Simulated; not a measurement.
# Electron bands of In₂Te₂ monolayer in an electric field

In₂Te₂ monolayer, with a = 4.305 Å in the plane. Calculated with the PBE functional (a plane-wave cutoff of 420 eV and 12 × 12 × 1 k-points). The field stands at right angles to the layer. Each panel has its zero at its own valence-band top.

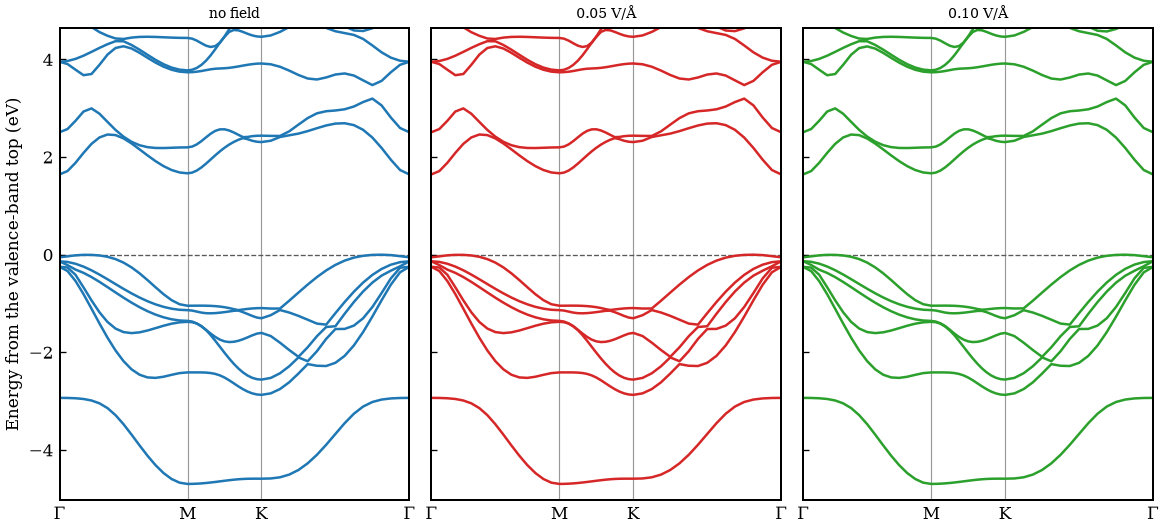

| field | gap on the path (eV) | smallest vertical gap (eV) | valence top | conduction bottom |
| --- | --- | --- | --- | --- |
| no field | 1.64 | 1.70 | between Γ and K (about 19 % of the way from Γ) | Γ |
| 0.05 V/Å | 1.64 | 1.70 | between Γ and K (about 19 % of the way from Γ) | Γ |
| 0.10 V/Å | 1.64 | 1.70 | between Γ and K (about 19 % of the way from Γ) | Γ |

The gap on this path changes by less than 0.01 eV. Gaps from PBE tend to fall short of measured ones, often by a third or more. Spin–orbit coupling is left out.

Run times and hardware (PBE-D4, InTe, 4 atoms, k-mesh 12×12×1, cutoff 420 eV), all on 4 threads of Intel Xeon Platinum 8488C (Sapphire Rapids), shared host:

| run | runs | wall time |
| --- | --- | --- |
| SCF, bands and DOS | 1 | 13 s |
| SCF and bands | 2 | 7.1 to 8.1 s each |
